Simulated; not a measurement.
# Simulated STM of Nb(100)-p(2x2)-In surface alloy, part 2 of 3

What would an STM show on Nb(100)-p(2x2)-In surface alloy at several biases?

Plane-wave DFT, r2SCAN, built-in PAW (the session's first sound run).

So far, work function, upper face (eV): step 2 (relaxing the slab) 3.77.

## (3) Band densities for the images

This step: plane-wave DFT, r2SCAN, built-in PAW; Tersoff-Hamann images.

In the Tersoff-Hamann model the current follows the density of the states between the Fermi level and the bias, at the tip's place. That density is a faint tail, so the mesh is dense, empty bands are added and converged tightly, and narrow windows give the spectrum.

input.yaml

```yaml
crystal:
  lattice:
    - [6.6, 0.0, 0.0]
    - [0.0, 6.6, 0.0]
    - [0.0, 0.0, 23.9]
  atoms:
    - { symbol: Nb, position: [0.0, 0.0, 0.3556485356] }
    - { symbol: Nb, position: [0.0, 0.5, 0.3556485356] }
    - { symbol: Nb, position: [0.5, 0.0, 0.3556485356] }
    - { symbol: Nb, position: [0.5, 0.5, 0.3556485356] }
    - { symbol: Nb, position: [0.25, 0.25, 0.4246861925] }
    - { symbol: Nb, position: [0.25, 0.75, 0.4246861925] }
    - { symbol: Nb, position: [0.75, 0.25, 0.4246861925] }
    - { symbol: Nb, position: [0.75, 0.75, 0.4246861925] }
    - { symbol: Nb, position: [0.0, 0.0, 0.4899914062] }
    - { symbol: Nb, position: [0.0, 0.5, 0.4938802713] }
    - { symbol: Nb, position: [0.5, 0.0, 0.4938802713] }
    - { symbol: Nb, position: [0.5, 0.5, 0.4916259708] }
    - { symbol: Nb, position: [0.2500661592, 0.2500661592, 0.56381907] }
    - { symbol: Nb, position: [0.2500661592, 0.7499338408, 0.56381907] }
    - { symbol: Nb, position: [0.7499338408, 0.2500661592, 0.56381907] }
    - { symbol: Nb, position: [0.7499338408, 0.7499338408, 0.56381907] }
    - { symbol: Nb, position: [0.0, 0.0, 0.6171195917] }
    - { symbol: Nb, position: [0.0, 0.5, 0.6260380041] }
    - { symbol: Nb, position: [0.5, 0.0, 0.6260380041] }
    - { symbol: In, position: [0.5, 0.5, 0.6399011226] }
kpoints:
  mp_grid: { grid: [10, 10, 1] }
hamiltonian:
  xc: r2scan
scf:
  occupations: { method: fermi_dirac, width: 0.05 }
  convergence: { dr2_threshold: 1.0e-09 }
  n_extra_bands: 38
efield:
  axis: 3
  dipole_correction: true
  ramp_position: 0.97
  ramp_width: 0.06
output:
  band_densities:
    - { e_range: [-0.05, 0] }
    - { e_range: [-0.4, 0] }
    - { e_range: [-1.2, 0] }
    - { e_range: [0, 0.05] }
    - { e_range: [0, 0.4] }
    - { e_range: [0, 1.2] }
    - { e_range: [-2.0, -1.8] }
    - { e_range: [-1.8, -1.6] }
    - { e_range: [-1.6, -1.4] }
    - { e_range: [-1.4, -1.2] }
    - { e_range: [-1.2, -1.0] }
    - { e_range: [-1.0, -0.8] }
    - { e_range: [-0.8, -0.6] }
    - { e_range: [-0.6, -0.4] }
    - { e_range: [-0.4, -0.2] }
    - { e_range: [-0.2, 0.0] }
    - { e_range: [0.0, 0.2] }
    - { e_range: [0.2, 0.4] }
    - { e_range: [0.4, 0.6] }
    - { e_range: [0.6, 0.8] }
    - { e_range: [0.8, 1.0] }
    - { e_range: [1.0, 1.2] }
    - { e_range: [1.2, 1.4] }
    - { e_range: [1.4, 1.6] }
    - { e_range: [1.6, 1.8] }
    - { e_range: [1.8, 2.0] }
  band_residual_tolerance: 0.0001
  dos: { projected: true, e_range: [-5, 4] }
  write_potential: true
  write_density: true
  volumetric_format: npy
```

Command:

```sh
> dft run input.yaml --threads 4 --pin off --max-ram 12288MiB --backend cpu --events-out ev --progress --plain --runs-dir out
```

Numbers of over 12 decimals in the logs are rounded to 6 here.

The log of the run:

```text
[...]
Crystal: 20 atoms, lattice volume = 1041.084 Å³
Basis set: ecut = 500 eV, 26295 PW (Γ), exchange–correlation on 200×200×720 points (64 copies of the dense FFT grid, shifted against one another)
Bands: 168, of which v1, the nominal top of the filled ones, is band 130 counted from 1 (129 counted from 0)
Symmetry: 8 space group operations
[...]
k-points: 21 of 100
[...]
SCF iter   1: F=—  HF=-92309.175468 eV  |F-HF|=—  |Δ(HF+E_count)|=         —  Δρ=1.14e-2  dr2=2.18e1  dr2_τ=4.28e-1  ethr=1.77e-3  p=0.001 e·Å  D=1.75e-4 V/Å  ΔV_dip=-0.00 eV  dr2_dipole=6.19e0  V_vac-E_F(+/−)=4.01/4.02 eV  ⟨swp⟩=9.2  Hψ=16426  notcnv=0  defer=221
[...]
SCF iter  13: F=-92308.658338 eV  HF=-92308.658338 eV  |F-HF|=1.46e-10  |Δ(HF+E_count)|=   2.28e-9  Δρ=9.05e-8  dr2=1.65e-10  dr2_τ=1.59e-11  ethr=1.00e-12  p=-0.013 e·Å  D=-2.26e-3 V/Å  ΔV_dip=0.05 eV  dr2_dipole=3.08e-11  V_vac-E_F(+/−)=3.76/3.70 eV  ⟨swp⟩=20.9  Hψ=15311  notcnv=0
SCF 1 converged in 13 iterations: F = -92308.658338 eV  dr2 = 1.65e-10
[...]
SCF converged after 13 iterations
Free energy (F): -92308.658338 eV
[...]
Internal energy: -92308.496270 eV  (E = F + TS)
E sigma→0 (E₀):  -92308.577304 eV
Entropy (-TS):   -0.162069 eV (-8.103 meV/atom)
Fermi energy:    3.858165 eV
Dipole field:    D = -0.002267 V/Å  (p = -0.013046 e·Å, saw-weighted, corrected)
Work function:   Φ+ = 3.7565 eV   Φ− = 3.7023 eV
[...]
--- Band table (eV; the first three rows and the last of 21) ---
  k-point 0: bands = [... 126 lower, 3.9343, 4.0298, 4.0298, 4.0993, 4.0993, 4.1935, 4.1935, 4.3844, ... 34 higher]
  k-point 1: bands = [... 126 lower, 3.8946, 3.9784, 4.0033, 4.0856, 4.1157, 4.1735, 4.1742, 4.2709, ... 34 higher]
  k-point 2: bands = [... 126 lower, 3.7889, 3.8258, 3.9596, 3.9903, 4.0578, 4.0647, 4.1737, 4.2507, ... 34 higher]
  k-point 20: bands = [... 126 lower, 2.9954, 3.0354, 3.0735, 3.1128, 3.1128, 3.1506, 3.9123, 4.1771, ... 34 higher]
--- Band densities, each state counted as filled ---
  window                                       electrons  max residual (eV)  cut levels
  e_range: [-0.05, 0]                           0.800000             2.8e-6           0
  e_range: [-0.4, 0]                            8.780000             2.8e-6           0
  e_range: [-1.2, 0]                           31.840000             2.8e-6           0
  e_range: [0, 0.05]                            0.960000             3.7e-6           0
  e_range: [0, 0.4]                             9.720000             3.9e-5           0
  e_range: [0, 1.2]                            25.800000             4.2e-5           0
  e_range: [-2, -1.8]                           5.000000             1.8e-6           0
  e_range: [-1.8, -1.6]                         5.180000             2.1e-6           0
  e_range: [-1.6, -1.4]                         6.160000             1.9e-6           0
  e_range: [-1.4, -1.2]                         5.780000             2.2e-6           0
  e_range: [-1.2, -1]                           5.880000             1.8e-6           0
  e_range: [-1, -0.8]                           5.580000             1.2e-6           0
  e_range: [-0.8, -0.6]                         5.940000             2.2e-6           0
  e_range: [-0.6, -0.4]                         5.660000             2.0e-6           0
  e_range: [-0.4, -0.2]                         5.260000             1.8e-6           0
  e_range: [-0.2, 0]                            3.520000             2.8e-6           0
  e_range: [0, 0.2]                             4.280000             3.9e-5           0
  e_range: [0.2, 0.4]                           5.440000             3.8e-5           0
  e_range: [0.4, 0.6]                           4.040000             4.2e-5           0
  e_range: [0.6, 0.8]                           4.660000             2.6e-5           0
  e_range: [0.8, 1]                             4.020000             3.0e-5           0
  e_range: [1, 1.2]                             3.360000             3.3e-5           0
  e_range: [1.2, 1.4]                           2.100000             3.0e-5           0
  e_range: [1.4, 1.6]                           4.380000             3.5e-5           0
  e_range: [1.6, 1.8]                           4.400000             3.1e-5           0
  e_range: [1.8, 2]                             3.800000             3.3e-5           0
```

It took 5.3 min on 4 threads of Arm Neoverse V2, shared host; peak memory 8.5 GiB; 21 min of CPU time.

Reading the cycles: dr2 is the Hartree energy of the density residual (eV), the measure of convergence; HF is the Harris–Foulkes estimate of the energy, which meets the free energy F at convergence.

Numbers from this step:

| Property | Result |
| --- | --- |
| energy at zero smearing | -92308.5773 eV |
| work function, upper face | 3.756 eV |
| work function, lower face | 3.702 eV |
| dipole along the normal | -0.01305 e·Å |
| decay constant at -0.05 V | 1.043 Å⁻¹ |
| decay constant at -0.4 V | 1.038 Å⁻¹ |
| decay constant at -1.2 V | 1.081 Å⁻¹ |
| decay constant at +0.05 V | 1.107 Å⁻¹ |
| decay constant at +0.4 V | 1.008 Å⁻¹ |
| decay constant at +1.2 V | 0.9212 Å⁻¹ |
| step between the vacuum levels | 0.05420 eV |

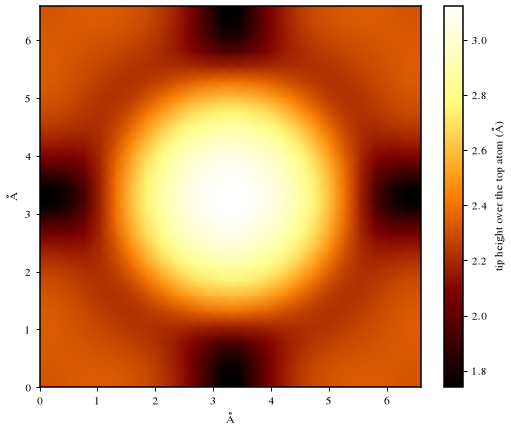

Tip height over the top atom over a1 and a2. Constant current at the density 5.090e-05 e/Å^3, sample bias +0.05 V. The cell is repeated, with its origin at the lower left corner.

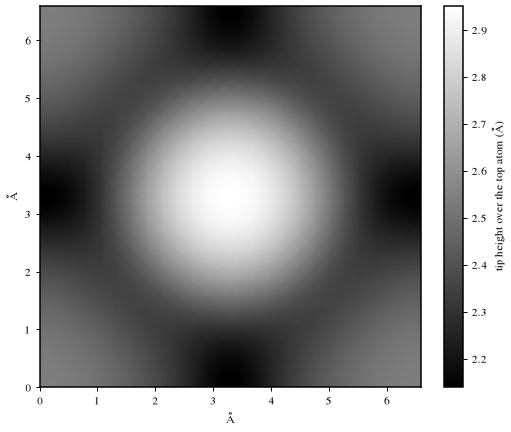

Tip height over the top atom over a1 and a2. Constant current at the density 4.942e-04 e/Å^3, sample bias +0.4 V. The cell is repeated, with its origin at the lower left corner.

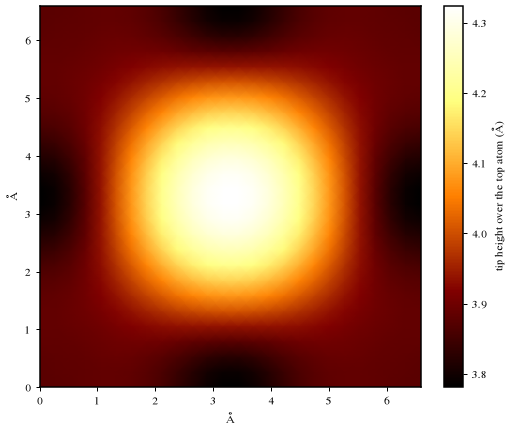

Tip height over the top atom over a1 and a2. Constant current at the density 1.770e-06 e/Å^3, sample bias -0.05 V. The cell is repeated, with its origin at the lower left corner.

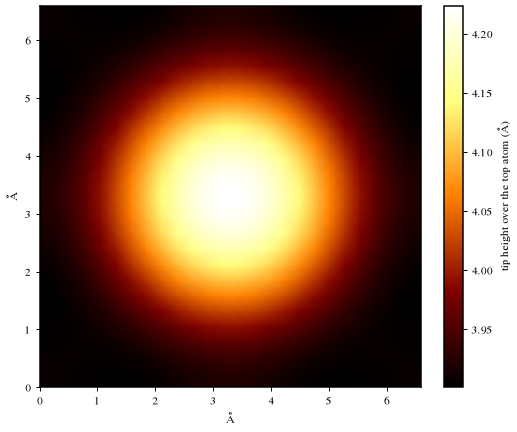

Tip height over the top atom over a1 and a2. Constant current at the density 5.599e-05 e/Å^3, sample bias -1.2 V. The cell is repeated, with its origin at the lower left corner.

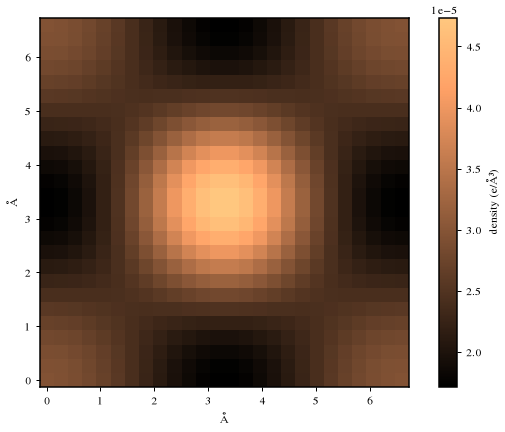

Density over a1 and a2. Constant height 4 Å over the top atom, sample bias +0.4 V. The cell is repeated, with its origin at the lower left corner.

Local density of states 4 A over the top atom against energy, zero at the Fermi level; values in e/(Å³ eV):

```csv
energy (eV),mean over the cell,over In (atom 20),over Nb (atom 17)
-1.90,5.5e-6,6.3e-6,4.5e-6
-1.70,5.4e-6,1.0e-5,4.3e-6
-1.50,5.9e-6,1.4e-5,1.7e-6
-1.30,1.3e-5,2.0e-5,9.9e-6
-1.10,1.5e-5,2.6e-5,1.1e-5
-0.90,2.6e-5,4.7e-5,1.7e-5
-0.70,3.4e-5,6.9e-5,2.0e-5
-0.50,5.9e-5,1.0e-4,4.6e-5
-0.30,1.1e-4,1.7e-4,1.0e-4
-0.10,3.4e-5,5.8e-5,3.1e-5
-0.03,3.5e-5,7.5e-5,2.7e-5
0.03,4.1e-5,1.3e-4,3.4e-5
0.10,4.9e-5,1.1e-4,4.6e-5
0.30,8.3e-5,1.3e-4,1.0e-4
0.50,9.1e-5,1.3e-4,1.2e-4
0.70,1.9e-4,2.8e-4,1.3e-4
0.90,1.6e-4,1.7e-4,1.2e-4
1.10,2.2e-4,6.4e-5,2.6e-4
1.30,2.1e-4,3.7e-5,3.0e-4
1.50,6.8e-4,1.5e-4,0.00101
1.70,2.1e-4,1.5e-4,2.1e-4
1.90,2.9e-4,4.6e-4,2.8e-4
```

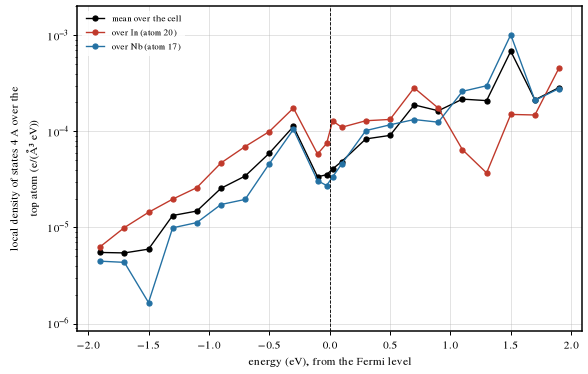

Local density of states 4 A over the top atom, plotted against energy.

States from -0.05 to 0 eV. Table of planar mean of the window's density by height over the top atom:

```csv
height over the top atom (Å),planar mean of the window's density (e/Å³)
1.50,2.3e-4
1.75,1.5e-4
2.00,9.6e-5
2.25,6.0e-5
2.50,3.7e-5
2.75,2.3e-5
3.00,1.4e-5
3.25,8.3e-6
3.50,5.0e-6
3.75,3.0e-6
4.00,1.8e-6
4.25,1.0e-6
4.50,6.2e-7
4.75,3.6e-7
5.00,2.1e-7
5.25,1.3e-7
5.50,7.4e-8
5.75,4.4e-8
6.00,2.6e-8
6.25,1.6e-8
6.50,9.4e-9
6.75,5.8e-9
7.00,3.7e-9
```

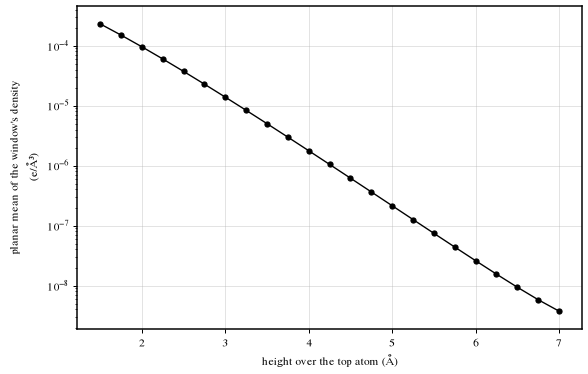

Planar mean of the window's density, plotted against height over the top atom.

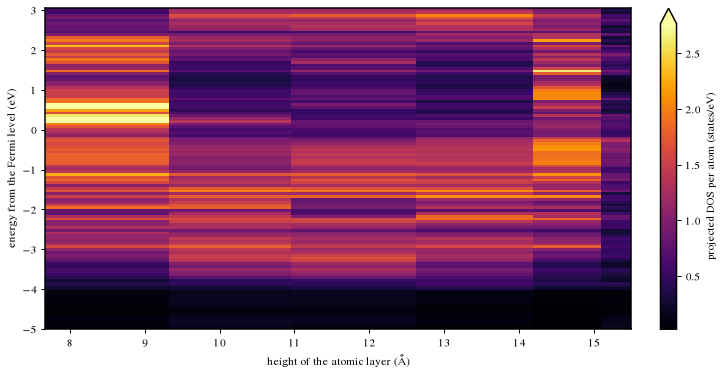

Projected DOS per atom over height of the atomic layer and energy from the Fermi level. Layers: Nb4 Nb4 Nb4 Nb4 Nb3 In from below.

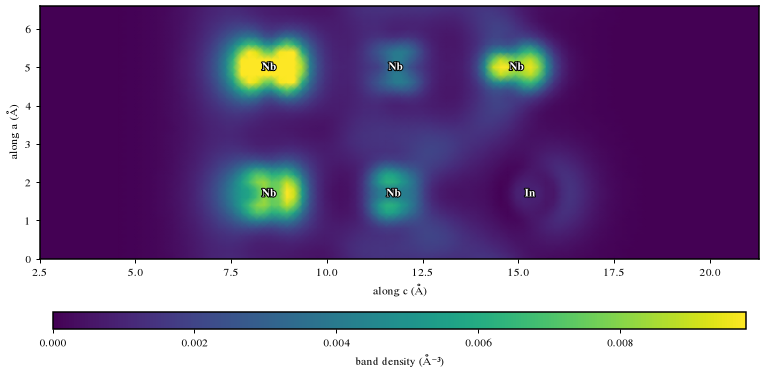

Band density in the ca plane at fractional y = 0.500, with atoms of Nb and In within 0.2 Å of it. The map starts off the cell's origin, so that atoms lie inside it. The far vacuum is left out of the map.

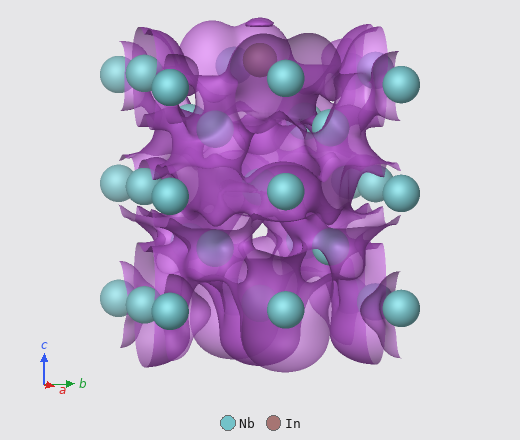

Surface of band density = 0.0014 Å⁻³, which holds about 70 % of the integral of its size.

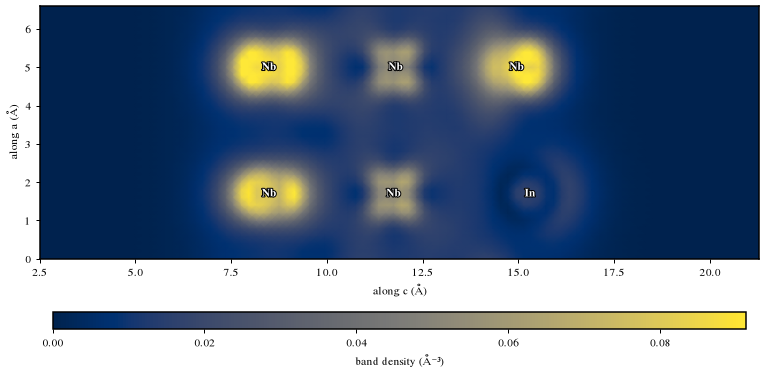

Band density in the ca plane at fractional y = 0.500, with atoms of Nb and In within 0.2 Å of it. The map starts off the cell's origin, so that atoms lie inside it. The far vacuum is left out of the map.

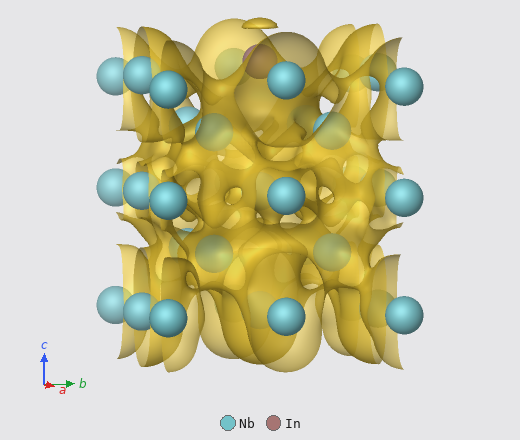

Surface of band density = 0.016 Å⁻³, which holds about 70 % of the integral of its size.

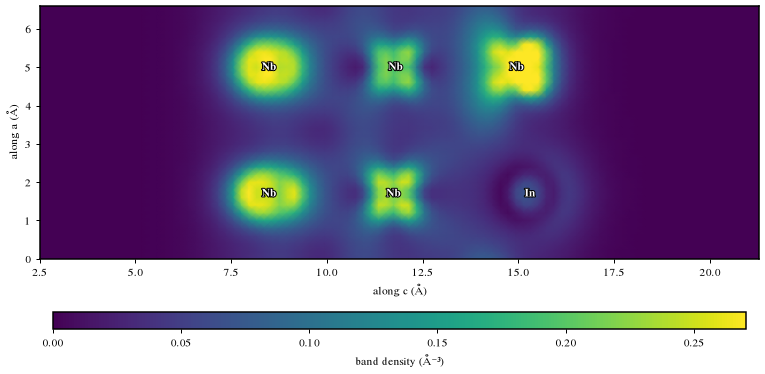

Band density in the ca plane at fractional y = 0.500, with atoms of Nb and In within 0.2 Å of it. The map starts off the cell's origin, so that atoms lie inside it. The far vacuum is left out of the map.

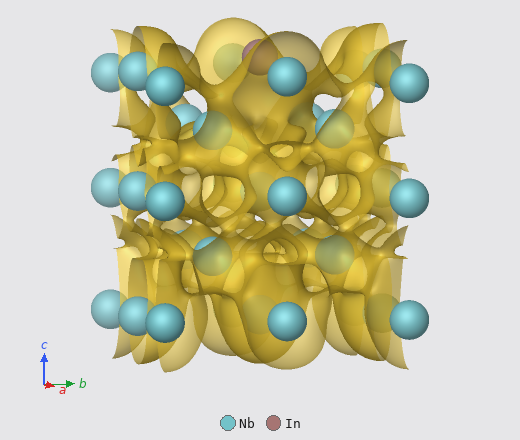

Surface of band density = 0.061 Å⁻³, which holds about 70 % of the integral of its size.

By hand: a state at energy E under a flat barrier decays with κ = 0.512 √(barrier in eV) Å⁻¹. For the window at +0.05 V the mean barrier is 3.76 − (+0.03) = 3.73 eV, so κ = 0.99 Å⁻¹ for states at the zone centre; the fit gives 1.11 Å⁻¹. It is larger, as for states with momentum along the surface, which decay faster.

Over the biases and setpoints the corrugation runs from 0.087 to 1.4 Å.

(Part 2 of 3 ends here.)

[Logs are printed without paths, hosts, clocks, repeated set-up lines and the standing remarks that a program may print on its own settings, such as how far it seeks lower states.]

[Hosts, paths, dates, database ids (printed as entryN), source tags and the programs' standing remarks are cut or masked in the printed files.]
